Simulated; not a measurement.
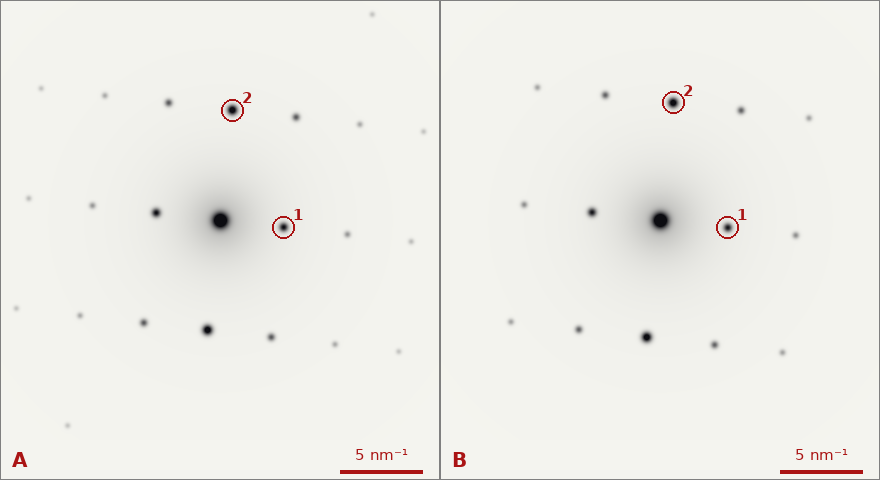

Kinematic electron diffraction patterns (300 kV, B = 0.5 Å², same scale) along [101] of the run's own cell, for the start and the end of one relaxation of W3O2 with the program, DFT PBE, scalar-relativistic, plane waves, PAW. k mesh 12×12×12. The start is a generated model structure, and the relaxation ends in the nearest stationary point of its symmetry, not necessarily the ground state. Spot 1 is 0 -1 0 and spot 2 is 1 0 -1 in both.

Start structure:

```yaml
crystal:
  lattice:
    - [1.47236, 0.85007, 9.79551]
    - [-1.47236, 0.85007, 9.79551]
    - [0.00000, -1.70014, 9.79551]
  atoms:
    - { symbol: W, position: [0.00000, 0.00000, 0.00000] }
    - { symbol: W, position: [0.19740, 0.19740, 0.19740] }
    - { symbol: W, position: [0.80260, 0.80260, 0.80260] }
    - { symbol: O, position: [0.37587, 0.37587, 0.37587] }
    - { symbol: O, position: [0.62413, 0.62413, 0.62413] }
```

> Which pattern belongs to the start structure, and which to the relaxed one?

A is the start: its cell gives d(1) = 2.541 Å, d(2) = 1.472 Å and an angle of 90.0°. B is the relaxed structure, with d(1) = 2.385 Å (-6.1 %), d(2) = 1.382 Å (-6.2 %) and 90.0°.

> Summarise the relaxation behind the change.

The volume changed by -12.7 % to 12.85 Å³ an atom; with the mean shift removed, the atoms moved by up to 0.28 Å relative to the cell; the space group stayed R-3m (No. 166); the free energy fell by 140 meV an atom. Relaxed cell: a = 9.844 Å, b = 9.844 Å, c = 9.844 Å, α = 16.14°, β = 16.14°, γ = 16.14°.

Run time: the PBE cell relaxation behind this (5 atoms in its input) took 10 min (wall time) on one thread of AMD EPYC 7R43 (Zen 3), with a peak memory of 0.63 GiB. The command was `dft run input.yaml --threads 1 --pin off --max-ram 2560MiB --backend cpu --events-out ev --progress --plain --runs-dir out`. The host was shared, so the time is rough. The program was a development build.
